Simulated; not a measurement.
# C$_{4}$O$_{4}$Os (SMILES [O+]#[C][Os-4]([C]#[O+])([C]#[O+])[C]#[O+]): what the fields show

Input

```
crystal:
  periodic: [false, false, false]
  atoms:
    - symbol: C
      position_ang: [1.579658, -0.910717, -0.713400]
    - symbol: C
      position_ang: [-1.860158, 0.408333, -0.239484]
    - symbol: C
      position_ang: [0.662299, 1.729258, -0.164283]
    - symbol: C
      position_ang: [-0.400331, -1.543720, 1.233921]
    - symbol: O
      position_ang: [2.386253, -1.436664, -1.331749]
    - symbol: O
      position_ang: [-2.929134, 0.601523, -0.599400]
    - symbol: O
      position_ang: [1.083279, 2.787885, -0.056303]
    - symbol: O
      position_ang: [-0.558882, -2.269606, 2.104280]
    - symbol: Os
      position_ang: [-0.004640, -0.079213, 0.029167]
basis:
  gaussian:
    orbitals: def2-SVPD
hamiltonian:
  xc: {name: PBE0}
output: {forces: true, orbitals: {seedname: orbitals}}
```

Run with:

```sh
dft run input.yaml --threads 2 --pin off --max-ram 6090MiB --events-out events.jsonl --progress --plain --runs-dir runs
```

Geometry: PBE0-D4/def2-SVP; core potentials replace the inner electrons of Os.

Method: isolated molecule in a Gaussian basis; Kohn-Sham density functional theory, functional PBE0.

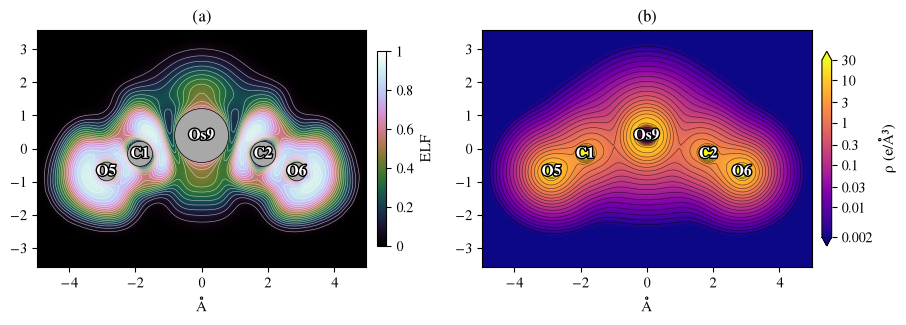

Figure 1. (a) electron localisation function; (b) electron density on the plane of atoms O5, C1 and Os9. Grey discs cover the atomic cores in the ELF map.

Describe what can be read from this map.

- Atoms in the plane: C, O and Os.
- C–O (1.14 Å): ρ is about 3.9 e/Å³ halfway; the ELF peaks at about 0.85 between the atoms; a short, multiple covalent bond.
- C–Os (1.94 Å): ρ at the midpoint is about 1.1 e/Å³; the ELF peaks at about 0.85 in the valence shell of C, 0.6 Å from its nucleus, and is about 0.25 at the midpoint.
- The ELF also peaks beside O6 and O5, away from the bonds: lone-pair regions.

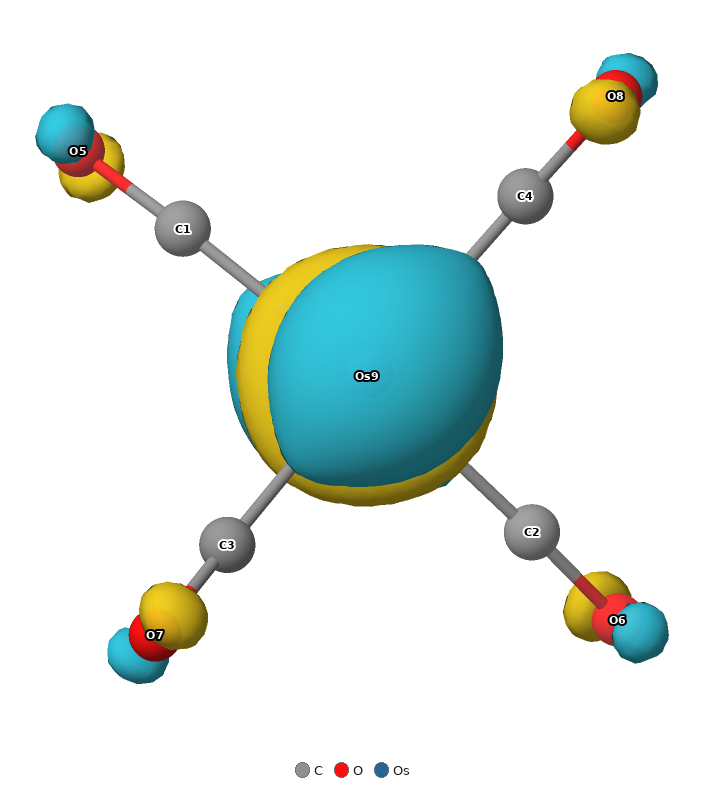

Figure 2. The HOMO at ±0.15 Å⁻³ᐟ² (yellow and cyan are the two phases), seen across its widest extent.

Where does this orbital lie, and at what energy?

By Hirshfeld shares it lies mainly on Os9 (about 75 %). Its energy is −7.15 eV.

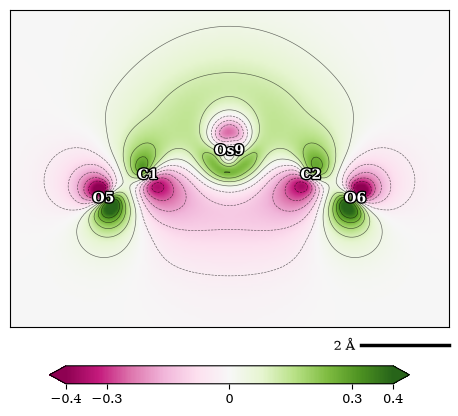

Figure 3. One frontier orbital on the plane of atoms O5, C1 and Os9 (values in Å⁻³ᐟ²; the overall sign is arbitrary).

Which orbital is it: HOMO or LUMO?

The LUMO, at −3.45 eV. It lies mainly on Os9 (about 30 %), C1 (about 10 %), C2 (about 10 %), C3 (about 10 %), C4 (about 10 %), O5 (about 5 %), O6 (about 5 %), O7 (about 5 %) and O8 (about 5 %).

Cost: the run behind this (9 atoms in its input) needed 13 s (wall time) on 2 threads of Arm Neoverse V2. The host was shared with other jobs. The program was a development build.
